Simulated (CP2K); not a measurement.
**BLYP-D3(BJ)/DZVP-MOLOPT-SR-GTH (core potential) run of CH5BOSi (SMILES B[SiH2]C=O)**

Aim: the vertical ionisation energy of CH5BOSi at BLYP-D3(BJ)/DZVP-MOLOPT-SR-GTH (core potential), from 2 runs. 

The calculation is run with CP2K 2026.2.

1 further run of the same task is left out (set aside as unsound or not needed).

### 1 The molecule

CH5BOSi has 9 atoms, charge 0, and is taken as a singlet. As SMILES, `B[SiH2]C=O`. The shape is that of a PBE0-D4/def2-TZVP optimisation. This is one conformer, not always the lowest.

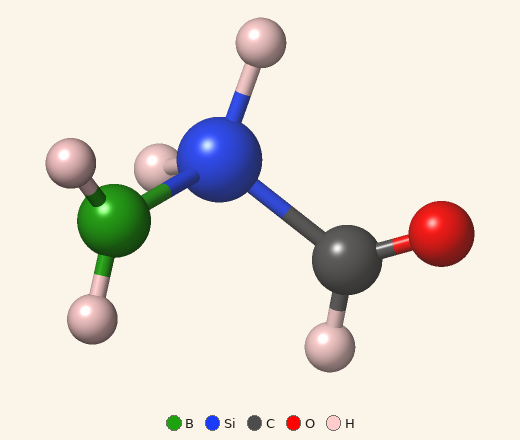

The structure, seen from a chosen angle (boron green, silicon blue, carbon dark grey, oxygen red, hydrogen pink).

### 2 A single-point energy at BLYP-D3(BJ)/DZVP-MOLOPT-SR-GTH (core potential)

job.inp

```
&GLOBAL
    PROJECT job
    RUN_TYPE ENERGY
    PRINT_LEVEL MEDIUM
&END GLOBAL
&FORCE_EVAL
    METHOD QUICKSTEP
    &DFT
        BASIS_SET_FILE_NAME BASIS_MOLOPT
        POTENTIAL_FILE_NAME GTH_POTENTIALS
        CHARGE 0
        MULTIPLICITY 1
        &QS
            METHOD GPW
            EPS_DEFAULT 1.0E-10
        &END QS
        &MGRID
            CUTOFF 400
            REL_CUTOFF 50
            NGRIDS 4
        &END MGRID
        ! isolated system
        &POISSON
            PERIODIC NONE
            POISSON_SOLVER MULTIPOLE
        &END POISSON
        &SCF
            SCF_GUESS ATOMIC
            EPS_SCF 1.0E-06
            MAX_SCF 30
            &OT ON
                MINIMIZER DIIS
                PRECONDITIONER FULL_SINGLE_INVERSE
            &END OT
            &OUTER_SCF
                EPS_SCF 1.0E-06
                MAX_SCF 5
            &END OUTER_SCF
        &END SCF
        ! functional
        &XC
            &XC_FUNCTIONAL BLYP
            &END XC_FUNCTIONAL
            &VDW_POTENTIAL
                POTENTIAL_TYPE PAIR_POTENTIAL
                &PAIR_POTENTIAL
                    TYPE DFTD3(BJ)
                    PARAMETER_FILE_NAME dftd3.dat
                    REFERENCE_FUNCTIONAL BLYP
                    R_CUTOFF 15
                &END PAIR_POTENTIAL
            &END VDW_POTENTIAL
        &END XC
        ! extra output
        &PRINT
            &MOMENTS
                PERIODIC F
                REFERENCE COM
                MAX_MOMENT 1
            &END MOMENTS
            &MO_CUBES
                NLUMO 5
                NHOMO -1
                WRITE_CUBE F
            &END MO_CUBES
            &HIRSHFELD OFF
            &END HIRSHFELD
        &END PRINT
    &END DFT
    &SUBSYS
        &CELL
            ABC [angstrom] 11 10.3 11.2
            PERIODIC NONE
        &END CELL
        &COORD
            B     -0.950100     0.850000    -1.073100
            Si     0.610800    -0.206000    -0.386500
            C      0.330600    -0.553700     1.494500
            O      1.022800    -0.098400     2.365800
            H     -2.057600     0.518200    -0.767000
            H     -0.828800     1.799400    -1.786900
            H      1.958100     0.387600    -0.570700
            H      0.542000    -1.540900    -1.055900
            H     -0.539200    -1.202400     1.762900
        &END COORD
        &TOPOLOGY
            &CENTER_COORDINATES
            &END CENTER_COORDINATES
        &END TOPOLOGY
        &KIND B
            BASIS_SET DZVP-MOLOPT-SR-GTH-q3
            POTENTIAL GTH-BLYP-q3
        &END KIND
        &KIND Si
            BASIS_SET DZVP-MOLOPT-SR-GTH-q4
            POTENTIAL GTH-BLYP-q4
        &END KIND
        &KIND C
            BASIS_SET DZVP-MOLOPT-SR-GTH-q4
            POTENTIAL GTH-BLYP-q4
        &END KIND
        &KIND O
            BASIS_SET DZVP-MOLOPT-SR-GTH-q6
            POTENTIAL GTH-BLYP-q6
        &END KIND
        &KIND H
            BASIS_SET DZVP-MOLOPT-SR-GTH-q1
            POTENTIAL GTH-BLYP-q1
        &END KIND
    &END SUBSYS
&END FORCE_EVAL
```

Run with:

```bash
$ OMP_NUM_THREADS=1 cp2k.psmp job.inp > job.out
```

The log of the run:

```text
CP2K| version string:                                       CP2K version 2026.2
[...]
 GLOBAL| Method name                                                        CP2K
[...]
 GLOBAL| Run type                                                         ENERGY
[...]
 DFT| Spin restricted Kohn-Sham (RKS) calculation                            RKS
 DFT| Multiplicity                                                             1
[...]
 DFT| Charge                                                                   0
[...]
 FUNCTIONAL| BECKE88:
 FUNCTIONAL| LYP:
[...]
 QS| Method:                                                                 GPW
[...]
 QS| Density cutoff [a.u.]:                                                200.0
[...]
 QS| Relative density cutoff [a.u.]:                                        25.0
[...]
                             - Atoms:                                          9
[...]
                             - Spherical basis functions:                     77
[...]
 Number of electrons:                                                         22
[...]
     1 OT DIIS     0.80E-01    1.3     0.16957853       -29.5515122124 -2.96E+01
[...]
     5 OT DIIS     0.80E-01    1.4     0.00000096       -31.2696280473 -2.83E-10
  *** SCF run converged in     5 steps ***
[...]
  Overlap energy of the core charge distribution:               0.00000456947478
  Self energy of the core charge distribution:                -78.36786677127360
  Core Hamiltonian energy:                                     22.66423353131658
  Hartree energy:                                              33.56613039898610
  Exchange-correlation energy:                                 -9.11895995320021
  Dispersion energy:                                           -0.01316982261419
  Total energy:                                               -31.26962804731053
[...]
                     Mulliken Population Analysis
 #  Atom  Element  Kind  Atomic population                           Net charge
       1     B        1          3.109702                             -0.109702
       2     Si       2          3.994887                              0.005113
       3     C        3          3.941693                              0.058307
       4     O        4          6.225040                             -0.225040
       5     H        5          0.936550                              0.063450
       6     H        5          0.935447                              0.064553
       7     H        5          0.961292                              0.038708
       8     H        5          0.954758                              0.045242
       9     H        5          0.940632                              0.059368
 # Total charge                             22.000000                  0.000000
[...]
  Dipole moment [Debye]
    X= -0.1208313E+01 Y= -0.5984125E+00 Z= -0.1669117E+01  Total=      2.1457095
[...]
 HOMO - LUMO gap [eV] :    2.142645
 ENERGY| Total FORCE_EVAL ( QS ) energy [hartree]            -31.269628047310533
[...]
```

Wall time 50 s (1 thread of Arm Neoverse V1, shared host); peak memory 0.94 GiB.

### 3 The doublet cation at the same level

qs.inp

```
&global
    project_name qs
    run_type ENERGY
    print_level MEDIUM
&end global
&force_eval
    method QS
    &dft
        basis_set_file_name BASIS_MOLOPT
        potential_file_name GTH_POTENTIALS
        charge 1
        multiplicity 2
        uks T
        &qs
            method GPW
            eps_default 1.0E-10
        &end qs
        &mgrid
            cutoff 400
            rel_cutoff 50
            ngrids 4
        &end mgrid
        &poisson
            periodic NONE
            poisson_solver MULTIPOLE
        &end poisson
        &scf
            scf_guess ATOMIC
            eps_scf 1.0E-06
            max_scf 40
            &ot ON
                minimizer DIIS
                preconditioner FULL_ALL
            &end ot
            &outer_scf
                eps_scf 1.0E-06
                max_scf 6
            &end outer_scf
        &end scf
        &xc
            &xc_functional BLYP
            &end xc_functional
            &vdw_potential
                potential_type PAIR_POTENTIAL
                &pair_potential
                    type DFTD3(BJ)
                    parameter_file_name dftd3.dat
                    reference_functional BLYP
                    r_cutoff 15
                &end pair_potential
            &end vdw_potential
        &end xc
        &print
            &moments
                periodic F
                reference COM
                max_moment 1
            &end moments
            &mo_cubes
                nlumo 3
                nhomo -1
                write_cube F
            &end mo_cubes
            &hirshfeld OFF
            &end hirshfeld
        &end print
    &end dft
    &subsys
        &cell
            abc [angstrom] 11 10.3 11.2
            periodic NONE
        &end cell
        &coord
            B      4.599650     5.870750     4.237450
            Si     6.160550     4.814750     4.924050
            C      5.880350     4.467050     6.805050
            O      6.572550     4.922350     7.676350
            H      3.492150     5.538950     4.543550
            H      4.720950     6.820150     3.523650
            H      7.507850     5.408350     4.739850
            H      6.091750     3.479850     4.254650
            H      5.010550     3.818350     7.073450
        &end coord
        &kind B
            basis_set DZVP-MOLOPT-SR-GTH-q3
            potential GTH-BLYP-q3
        &end kind
        &kind Si
            basis_set DZVP-MOLOPT-SR-GTH-q4
            potential GTH-BLYP-q4
        &end kind
        &kind C
            basis_set DZVP-MOLOPT-SR-GTH-q4
            potential GTH-BLYP-q4
        &end kind
        &kind O
            basis_set DZVP-MOLOPT-SR-GTH-q6
            potential GTH-BLYP-q6
        &end kind
        &kind H
            basis_set DZVP-MOLOPT-SR-GTH-q1
            potential GTH-BLYP-q1
        &end kind
    &end subsys
&end force_eval
```

Run with:

```bash
$ OMP_NUM_THREADS=1 cp2k.psmp -i qs.inp -o qs.out
```

The log of the run (excerpt; [...] marks lines left out):

```text
CP2K| version string:                                       CP2K version 2026.2
[...]
 GLOBAL| Method name                                                        CP2K
[...]
 GLOBAL| Run type                                                         ENERGY
[...]
 DFT| Spin unrestricted (spin-polarized) Kohn-Sham calculation               UKS
 DFT| Multiplicity                                                             2
[...]
 DFT| Charge                                                                   1
[...]
 FUNCTIONAL| BECKE88:
 FUNCTIONAL| LYP:
[...]
 QS| Method:                                                                 GPW
[...]
 QS| Density cutoff [a.u.]:                                                200.0
[...]
 QS| Relative density cutoff [a.u.]:                                        25.0
[...]
                             - Atoms:                                          9
[...]
                             - Spherical basis functions:                     77
[...]
 Number of electrons:                                                         11
[...]
     1 OT DIIS     0.15E+00    2.5     0.11870281       -28.8399717763 -2.88E+01
[...]
     6 OT DIIS     0.15E+00    2.8     0.00000042       -30.9435877954 -7.55E-10
  *** SCF run converged in     6 steps ***
[...]
  Overlap energy of the core charge distribution:               0.00000456947478
  Self energy of the core charge distribution:                -78.36786677127360
  Core Hamiltonian energy:                                     22.20944801313203
  Hartree energy:                                              33.99425327287600
  Exchange-correlation energy:                                 -8.76625705695047
  Dispersion energy:                                           -0.01316982261419
  Total energy:                                               -30.94358779535544
[...]
                     Mulliken Population Analysis
 #  Atom  Element  Kind  Atomic population (alpha,beta) Net charge  Spin moment
       1     B        1         1.497855     1.415532     0.086613     0.082323
       2     Si       2         1.963579     1.823766     0.212655     0.139813
       3     C        3         1.953462     1.867503     0.179035     0.085959
[...]
  Dipole moment [Debye]
    X= -0.1721892E+01 Y= -0.8972456E+00 Z= -0.6360335E+00  Total=      2.0431590
[...]
 HOMO - LUMO gap [eV] :    0.867317
 ENERGY| Total FORCE_EVAL ( QS ) energy [hartree]            -30.943587795355441
[...]
```

Run time: 2.2 min. Hardware: 1 thread of Arm Neoverse V1, shared host; peak memory 1.2 GiB.

### 4 Results

Level: BLYP-D3(BJ)/DZVP-MOLOPT-SR-GTH (core potential).

| quantity | value |
| --- | --- |
| singlet CH5BOSi: total energy | -31.26963 Eh |
| singlet CH5BOSi: dipole moment | 2.15 D |
| singlet CH5BOSi: HOMO energy | -5.48 eV |
| singlet CH5BOSi: LUMO energy | -3.34 eV |
| singlet CH5BOSi: HOMO–LUMO gap | 2.14 eV |
| singlet CH5BOSi: dispersion energy | -34.58 kJ/mol |
| doublet cation: total energy | -30.94359 Eh |
| doublet cation: HOMO energy (highest over α and β) | -13.05 eV |
| doublet cation: LUMO energy (lowest over α and β) | -12.19 eV |
| doublet cation: dispersion energy | -34.58 kJ/mol |
| doublet cation: ⟨S²⟩ | 0.755 |
| vertical ionisation energy (to the doublet cation) | 8.872 eV |

What this shows: Removing an electron at fixed nuclei costs 8.87 eV (205 kcal/mol). −ε(HOMO) before ionisation, 5.48 eV, is 3.39 eV below this ionisation energy.
